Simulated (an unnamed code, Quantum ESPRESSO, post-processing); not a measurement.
# honeycomb GaAs, 1 layer in a field-effect set-up, part 4 of 7

How rigid are the bands of honeycomb GaAs, 1 layer under field-effect doping?

Quantum ESPRESSO 7.5; plane-wave DFT, PBE, GBRV ultrasoft pseudopotentials; geometry by the unnamed code with PAW datasets.

So far. Step 3 (Self-consistent run: neutral sheet, no gate): The run needed 20 iterations to bring the estimated error under 1e-07 Ry. Step 6 (Band structure: neutral sheet, no gate): Along this path the valence top lies at K and the conduction bottom at Γ.

## (7) Self-consistent run: charge -0.0284 e against a gate

gate = .true. adds a charged plate at zgate that balances tot_charge; a barrier (block_1 to block_2, block_height) keeps the electrons off it, and dipfield leaves the far side free of field. Negative tot_charge adds electrons. The total energies that the log prints beside a gate are not used here.

The input, g1.in:

```
&control
  prefix = 'g1'
  outdir = './out'
  pseudo_dir = './pseudo'
  calculation = 'scf'
  tprnfor = .true.
  tefield = .true.
  dipfield = .true.
  gate = .true.
/
&system
  ibrav = 0
  nat = 2
  ntyp = 2
  ecutwfc = 40
  ecutrho = 200
  occupations = 'smearing'
  smearing = 'fd'
  degauss = 0.004
  edir = 3
  emaxpos = 0.244864
  eopreg = 0.01
  eamp = 0.0
  zgate = 0.256864
  block = .true.
  block_1 = 0.168291
  block_2 = 0.345438
  block_height = 2.0
  tot_charge = -0.0284
  nbnd = 18
/
&electrons
  conv_thr = 1e-07
  mixing_beta = 0.4
  electron_maxstep = 120
  mixing_mode = 'local-TF'
  startingpot = 'file'
/
ATOMIC_SPECIES
  As  74.9216  as_pbe_v1.uspp.F.UPF
  Ga  69.7230  ga_pbe_v1.4.uspp.F.UPF
CELL_PARAMETERS angstrom
  4.04681000351849 -0.00000000000000 -0.00000000000000
  -2.02340500175925 3.50464026733601 0.00000000000000
  -0.00000000000000 -0.00000000000000 22.58000000000000
ATOMIC_POSITIONS crystal
  As  0.666666666667 0.333333333333 0.487168838850
  Ga  0.333333333333 0.666666666667 0.512831161150
K_POINTS automatic
  12 12 1 0 0 0
```

Launch:

```bash
cp -r out/g0.save out/g1.save
OMP_NUM_THREADS=1 mpirun -n 4 pw.x -nk 4 -in g1.in > g1.out
```

Output:

```text
[banner, memory and clock lines left out]
Program PWSCF v.7.5 starts
[citation notice left out]

[...]
Message from routine setup:
[...]
bravais-lattice index     =            0
     lattice parameter (alat)  =       7.6474  a.u.
     unit-cell volume          =    2161.1096 (a.u.)^3
     number of atoms/cell      =            2
     number of atomic types    =            2
     number of electrons       =        24.03
     number of Kohn-Sham states=           18
     kinetic-energy cutoff     =      40.0000  Ry
     charge density cutoff     =     200.0000  Ry
     scf convergence threshold =      1.0E-07
     mixing beta               =       0.4000
     number of iterations used =            8  local-TF  mixing
     Exchange-correlation=  SLA  PW   PBX  PBC
                           (   1   4   3   4   0   0   0)

[...]
PseudoPot. # 1 for As read from file:
     ./pseudo/as_pbe_v1.uspp.F.UPF
     Pseudo is Ultrasoft + core correction, Zval =  5.0
     Generated by new atomic code, or converted to UPF format
     Using radial grid of  875 points,  6 beta functions with:
                l(1) =   0
                l(2) =   0
                l(3) =   1
                l(4) =   1
                l(5) =   2
                l(6) =   2
     Q(r) pseudized with  8 coefficients,  rinner =    1.300   1.300   1.300
                                                       1.300   1.300

     PseudoPot. # 2 for Ga read from file:
     ./pseudo/ga_pbe_v1.4.uspp.F.UPF
     Pseudo is Ultrasoft + core correction, Zval = 19.0
     Generated by new atomic code, or converted to UPF format
     Using radial grid of  871 points,  6 beta functions with:
                l(1) =   0
                l(2) =   0
                l(3) =   1
                l(4) =   1
                l(5) =   2
                l(6) =   2
     Q(r) pseudized with  8 coefficients,  rinner =    1.250   1.250   1.250
                                                       1.250   1.250

     atomic species   valence    mass     pseudopotential
     As                5.00    74.92160     As( 1.00)
     Ga               19.00    69.72300     Ga( 1.00)

      6 Sym. Ops. (no inversion) found

                                    s                        frac. trans.

      isym =  1     identity

 cryst.   s( 1) = (     1          0          0      )
                  (     0          1          0      )
                  (     0          0          1      )

 cart.    s( 1) = (  1.0000000  0.0000000  0.0000000 )
                  (  0.0000000  1.0000000  0.0000000 )
                  (  0.0000000  0.0000000  1.0000000 )

      isym =  2     120 deg rotation - cryst. axis [0,0,1]

 cryst.   s( 2) = (     0          1          0      )
                  (    -1         -1          0      )
                  (     0          0          1      )

 cart.    s( 2) = ( -0.5000000 -0.8660254  0.0000000 )
                  (  0.8660254 -0.5000000  0.0000000 )
                  (  0.0000000  0.0000000  1.0000000 )

      isym =  3     120 deg rotation - cryst. axis [0,0,-1]

 cryst.   s( 3) = (    -1         -1          0      )
                  (     1          0          0      )
                  (     0          0          1      )

 cart.    s( 3) = ( -0.5000000  0.8660254  0.0000000 )
                  ( -0.8660254 -0.5000000  0.0000000 )
                  (  0.0000000  0.0000000  1.0000000 )

      isym =  4     inv. 180 deg rotation - cart. axis [1,0,0]

 cryst.   s( 4) = (    -1          0          0      )
                  (     1          1          0      )
                  (     0          0          1      )

 cart.    s( 4) = ( -1.0000000 -0.0000000  0.0000000 )
                  (  0.0000000  1.0000000  0.0000000 )
                  (  0.0000000  0.0000000  1.0000000 )

      isym =  5     inv. 180 deg rotation - cryst. axis [0,1,0]

 cryst.   s( 5) = (     1          1          0      )
                  (     0         -1          0      )
                  (     0          0          1      )

 cart.    s( 5) = (  0.5000000  0.8660254  0.0000000 )
                  (  0.8660254 -0.5000000  0.0000000 )
                  (  0.0000000  0.0000000  1.0000000 )

      isym =  6     inv. 180 deg rotation - cryst. axis [1,1,0]

 cryst.   s( 6) = (     0         -1          0      )
                  (    -1          0          0      )
                  (     0          0          1      )

 cart.    s( 6) = (  0.5000000 -0.8660254  0.0000000 )
                  ( -0.8660254 -0.5000000  0.0000000 )
                  (  0.0000000  0.0000000  1.0000000 )

[...]
number of k points=    19  Fermi-Dirac smearing, width (Ry)=  0.0040
[...]
Dense  grid:   103165 G-vectors     FFT dimensions: (  36,  36, 200)

     Smooth grid:    74043 G-vectors     FFT dimensions: (  32,  32, 180)

     Adding charged plate to compensate the charge of the system - add_gatefield
     see PRB 89, 245406 (2014), works only for 2D systems perpendicular to z
                                i.e. 3rd lattice vector is (0,0,c)

        prefactor of the potential in [Ha a.u.]:    -0.003523
               position of the gate within cell:     0.25686
         ion-gate + gate-gate contribution to the total energy:    -1.353067
                         gate-gate contribution:     0.000712

[...]
total energy              =    -456.81353559 Ry
     estimated scf accuracy    <       0.00002248 Ry

     iteration #  6     ecut=    40.00 Ry     beta= 0.40
[...]
[...]
------------------
[...]
negative rho (up, down):  1.652E-03 0.000E+00

[...]
Dipole               -0.0884 Ry au,         -0.2248 Debye
[...]
total energy              =    -456.81352379 Ry
     estimated scf accuracy    <       0.00001281 Ry

     iteration #  7     ecut=    40.00 Ry     beta= 0.40
[...]
[...]
------------------
[...]
negative rho (up, down):  9.609E-04 0.000E+00

[...]
Dipole               -0.1041 Ry au,         -0.2645 Debye
[...]
total energy              =    -456.81350732 Ry
     estimated scf accuracy    <       0.00001047 Ry

     iteration #  8     ecut=    40.00 Ry     beta= 0.40
[...]
[...]
------------------
[...]
negative rho (up, down):  7.471E-04 0.000E+00

[...]
Dipole               -0.1101 Ry au,         -0.2798 Debye
[...]
total energy              =    -456.81350643 Ry
     estimated scf accuracy    <       0.00000427 Ry

     iteration #  9     ecut=    40.00 Ry     beta= 0.40
[...]
[...]
------------------
[...]
negative rho (up, down):  6.730E-04 0.000E+00

[...]
Dipole               -0.1116 Ry au,         -0.2837 Debye
[...]
total energy              =    -456.81350655 Ry
     estimated scf accuracy    <       0.00000045 Ry

     iteration # 10     ecut=    40.00 Ry     beta= 0.40
[...]
[...]
------------------
[...]
negative rho (up, down):  6.229E-04 0.000E+00

[...]
Dipole               -0.1121 Ry au,         -0.2849 Debye
[...]
total energy              =    -456.81350593 Ry
     estimated scf accuracy    <       0.00000033 Ry

     iteration # 11     ecut=    40.00 Ry     beta= 0.40
[...]
[...]
------------------
[...]
negative rho (up, down):  5.978E-04 0.000E+00

[...]
Dipole               -0.1124 Ry au,         -0.2857 Debye
[...]
End of self-consistent calculation

          k = 0.0000 0.0000 0.0000 (  9307 PWs)   bands (ev):

   -97.1315 -97.0285 -97.0285 -17.5332 -17.4555 -17.4555 -17.4023 -17.4023
   -14.2483  -5.6519  -3.2908  -3.2908  -2.0663   0.2728   1.6224   1.8461
     1.8461   2.1708

     occupation numbers
     1.0000   1.0000   1.0000   1.0000   1.0000   1.0000   1.0000   1.0000
     1.0000   1.0000   1.0000   1.0000   1.0000   0.0000   0.0000   0.0000
     0.0000   0.0000

          k = 0.0000 0.0962 0.0000 (  9279 PWs)   bands (ev):

   -97.1315 -97.0284 -97.0284 -17.5319 -17.4569 -17.4542 -17.4030 -17.4012
   -14.1838  -5.6894  -4.0335  -3.4240  -1.3394   0.3469   1.6884   1.7369
     2.1151   2.2446

     occupation numbers
     1.0000   1.0000   1.0000   1.0000   1.0000   1.0000   1.0000   1.0000
     1.0000   1.0000   1.0000   1.0000   0.0330   0.0000   0.0000   0.0000
     0.0000   0.0000

[...]
the Fermi energy is    -1.5232 ev

!    total energy              =    -456.81350593 Ry
     estimated scf accuracy    <       0.00000003 Ry
     smearing contrib. (-TS)   =      -0.00023865 Ry
     internal energy E=F+TS    =    -456.81326729 Ry

     The total energy is F=E-TS. E is the sum of the following terms:
     one-electron contribution =   -1253.86113269 Ry
     hartree contribution      =     626.27503185 Ry
     xc contribution           =     -80.01816822 Ry
     ewald contribution        =     252.14399518 Ry
     electric field correction =       0.00007344 Ry
     gate field correction     =      -1.35306684 Ry

     convergence has been achieved in  11 iterations

     negative rho (up, down):  5.978E-04 0.000E+00

     Forces acting on atoms (cartesian axes, Ry/au):

     atom    1 type  1   force =     0.00000000    0.00000000    0.00014002
     atom    2 type  2   force =     0.00000000    0.00000000   -0.00014002
     The non-local contrib.  to forces
     atom    1 type  1   force =     0.00000000    0.00000000   -0.29512937
     atom    2 type  2   force =     0.00000000   -0.00000000    0.13672613
     The ionic contribution  to forces
     atom    1 type  1   force =    -0.00000000    0.00000000   -8.90266208
     atom    2 type  2   force =     0.00000000   -0.00000000    8.90266208
     The local contribution  to forces
     atom    1 type  1   force =    -0.00000000    0.00000000    9.20466609
     atom    2 type  2   force =     0.00000000   -0.00000000   -9.12521315
     The core correction contribution to forces
     atom    1 type  1   force =     0.00000000   -0.00000000   -0.03161963
     atom    2 type  2   force =     0.00000000   -0.00000000   -0.00378876
     The Hubbard contrib.    to forces
     atom    1 type  1   force =     0.00000000    0.00000000    0.00000000
     atom    2 type  2   force =     0.00000000    0.00000000    0.00000000
     The SCF correction term to forces
     atom    1 type  1   force =     0.00000000   -0.00000000   -0.00009671
     atom    2 type  2   force =     0.00000004    0.00000006   -0.00014585

     Gate contribution to forces:
     atom    1 type  1   force =     0.00000000    0.00000000    0.01900410
     atom    2 type  2   force =     0.00000000    0.00000000    0.06534405

     Total force =     0.000198     Total SCF correction =     0.000175
     SCF correction compared to forces is large: reduce conv_thr to get better values

[...]
```

This step gave:

* Fermi energy: -1.523 eV

The run needed 11 iterations to bring the estimated error under 1e-07 Ry.

## (8) Valence density

The input, g1.rho.in:

```
&inputpp
  prefix = 'g1'
  outdir = './out'
  filplot = 'g1.rho.dat'
  plot_num = 0
/
```

Launch:

```bash
OMP_NUM_THREADS=1 mpirun -n 4 pp.x -in g1.rho.in > g1.rho.out
```

Read from the output:

| Quantity | Value |
| --- | --- |
| electrons by integration | 24.03 e |

The density integrates to 24.028 electrons, as the 24.03 of the input ask.

## (9) Potential by pp.x

The potential should show the barrier, the kink at the plate, the step of the dipole correction and a flat far side.

The input, g1.pot.in:

```
&inputpp
  prefix = 'g1'
  outdir = './out'
  filplot = 'g1.pot.dat'
  plot_num = 11
/
```

Launch:

```bash
OMP_NUM_THREADS=1 mpirun -n 4 pp.x -in g1.pot.in > g1.pot.out
```

Output:

```text
[banner, memory and clock lines left out]
Program POST-PROC v.7.5 starts
[citation notice left out]

[...]
./out/g1.save/

[...]
negative rho (up, down):  5.978E-04 0.000E+00

     Adding external electric field

     Computed dipole along edir(3) :
        Dipole               -0.1124 Ry au,         -0.2857 Debye
        Dipole field         -0.0007 Ry au,

        Potential amp.        0.0552 Ry
        Total length         42.2433 bohr

     Calling punch_plot, plot_num =  11

     Adding external electric field

     Computed dipole along edir(3) :
        Dipole               -0.1124 Ry au,         -0.2857 Debye
        Dipole field         -0.0007 Ry au,

        Potential amp.        0.0552 Ry
        Total length         42.2433 bohr

     Writing data to file  g1.pot.dat
     Message from routine chdens:
     namelist plot not found or invalid, exiting
```

Electrostatic potential energy of an electron, with the sawtooth; zero at the Fermi level. Potential energy, planar mean against z:

```tsv
z (Å)	potential energy, planar mean (eV)
0.0	3.17
2.5	3.17
5.0	30.4
7.5	30.2
10.0	1.36
12.5	0.606
15.0	3.16
17.5	3.17
20.0	3.17
```

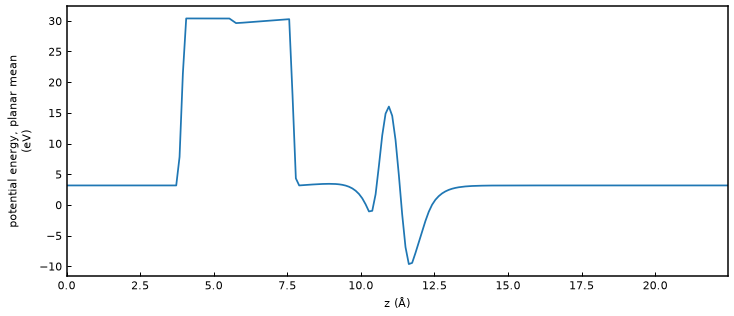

Potential energy, planar mean, plotted against z.

## (10) Induced charge

Table of planar mean by z:

```tsv
z (Å)	planar mean (e/Å³)
4	-6.6e-9
6	-1.4e-6
8	-6.4e-5
10	0.00140
12	9.5e-5
14	-1.3e-5
16	-4.3e-8
```

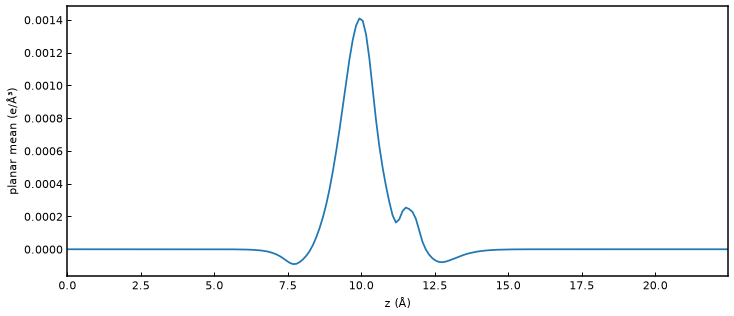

Planar mean, plotted against z.

Running integral, electrons below z against z:

```tsv
z (Å)	running integral, electrons below z (e/Å²)
5	-4.1e-8
6	-6.1e-7
7	-9.9e-6
8	-7.7e-5
9	7.6e-5
10	0.00113
11	0.00189
12	0.00209
13	0.00204
14	0.00201
15	0.00200
16	0.00200
17	0.00200
18	0.00200
19	0.00200
20	0.00200
21	0.00200
22	0.00200
```

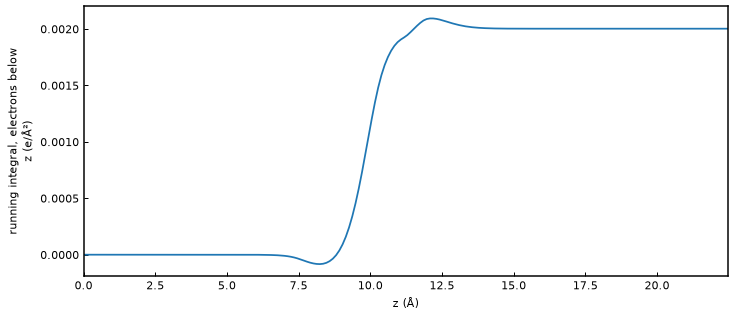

Running integral, electrons below z against z.

## (11) SCF with pw.x: charge -0.0852 e against a gate

g2.in is the input of step 7 with these lines changed:

```diff
@@ -1,3 +1,3 @@
 &control
-  prefix = 'g1'
+  prefix = 'g2'
   outdir = './out'
@@ -28,3 +28,3 @@
   block_height = 2.0
-  tot_charge = -0.0284
+  tot_charge = -0.0852
   nbnd = 18
```

Launch:

```bash
cp -r out/g1.save out/g2.save
OMP_NUM_THREADS=1 mpirun -n 4 pw.x -nk 4 -in g2.in > g2.out
```

Output:

```text
[banner, memory and clock lines left out]
Program PWSCF v.7.5 starts
[...]
Message from routine setup:
[...]
number of electrons       =        24.09
     number of Kohn-Sham states=           18
     kinetic-energy cutoff     =      40.0000  Ry
     charge density cutoff     =     200.0000  Ry
[...]
number of k points=    19  Fermi-Dirac smearing, width (Ry)=  0.0040
[...]
Dense  grid:   103165 G-vectors     FFT dimensions: (  36,  36, 200)
[...]
The initial density is read from file :
[...]
negative rho (up, down):  5.992E-04 0.000E+00
[...]
Starting wfcs are   16 randomized atomic wfcs +    2 random wfcs
[...]
negative rho (up, down):  2.368E-03 0.000E+00
[...]
estimated scf accuracy    <       0.04058952 Ry
[...]
negative rho (up, down):  8.472E-03 0.000E+00
[...]
estimated scf accuracy    <       0.01886922 Ry
[...]
negative rho (up, down):  9.202E-03 0.000E+00
[...]
estimated scf accuracy    <       0.00108906 Ry
[...]
negative rho (up, down):  8.324E-03 0.000E+00
[...]
estimated scf accuracy    <       0.00020963 Ry
[...]
negative rho (up, down):  6.274E-03 0.000E+00
[...]
estimated scf accuracy    <       0.00016163 Ry
[...]
negative rho (up, down):  3.798E-03 0.000E+00
[...]
estimated scf accuracy    <       0.00011597 Ry
[...]
negative rho (up, down):  2.461E-03 0.000E+00
[...]
estimated scf accuracy    <       0.00006017 Ry
[...]
negative rho (up, down):  1.337E-03 0.000E+00
[...]
estimated scf accuracy    <       0.00002331 Ry
[...]
negative rho (up, down):  9.608E-04 0.000E+00
[...]
estimated scf accuracy    <       0.00000479 Ry
[...]
negative rho (up, down):  7.091E-04 0.000E+00
[...]
estimated scf accuracy    <       0.00000106 Ry
[...]
negative rho (up, down):  6.103E-04 0.000E+00
[...]
Total length         42.2433 bohr
[...]
estimated scf accuracy    <       0.00000020 Ry
[...]
negative rho (up, down):  5.916E-04 0.000E+00
[...]
Computed dipole along edir(3) :
[...]
Dipole               -0.5318 Ry au,         -1.3517 Debye
        Dipole field         -0.0031 Ry au,
        Potential amp.        0.2613 Ry
        Total length         42.2433 bohr
[...]
the Fermi energy is    -1.2081 ev
!    total energy              =    -459.21719766 Ry
     estimated scf accuracy    <       0.00000007 Ry
     smearing contrib. (-TS)   =      -0.00074934 Ry
     internal energy E=F+TS    =    -459.21644832 Ry
[...]
one-electron contribution =   -1254.95145784 Ry
     hartree contribution      =     627.68591126 Ry
     xc contribution           =     -80.04588000 Ry
     ewald contribution        =     252.14399518 Ry
     electric field correction =       0.00164445 Ry
     gate field correction     =      -4.05066136 Ry
     convergence has been achieved in  12 iterations
     negative rho (up, down):  5.916E-04 0.000E+00
[...]
Total force =     0.002712     Total SCF correction =     0.000773
[...]
```

This step gave:

```
Fermi energy : -1.208 eV
```

## (12) Valence density

The input, g2.rho.in:

```
&inputpp
  prefix = 'g2'
  outdir = './out'
  filplot = 'g2.rho.dat'
  plot_num = 0
/
```

Launch:

```bash
OMP_NUM_THREADS=1 mpirun -n 4 pp.x -in g2.rho.in > g2.rho.out
```

Read from the output:

| Quantity | Value |
| --- | --- |
| electrons by integration | 24.09 e |

## (13) Potential by pp.x

The vacuum level is read from the electrostatic potential (plot_num = 11), averaged over planes.

The input, g2.pot.in:

```
&inputpp
  prefix = 'g2'
  outdir = './out'
  filplot = 'g2.pot.dat'
  plot_num = 11
/
```

Launch:

```bash
OMP_NUM_THREADS=1 mpirun -n 4 pp.x -in g2.pot.in > g2.pot.out
```

[end of part 4 of 7]

[Logs are printed without paths, hosts, clocks, repeated set-up lines and the standing remarks that a program may print on its own settings, such as how far it seeks lower states.]

[Hosts, paths, dates, database ids (printed as entryN), source tags and the programs' standing remarks are cut or masked in the printed files.]

[Maps of the electrostatic potential energy from the unnamed code leave out the sawtooth potential of an applied field or a dipole correction, so their vacuum need not be flat; planar profiles and work functions include it.]
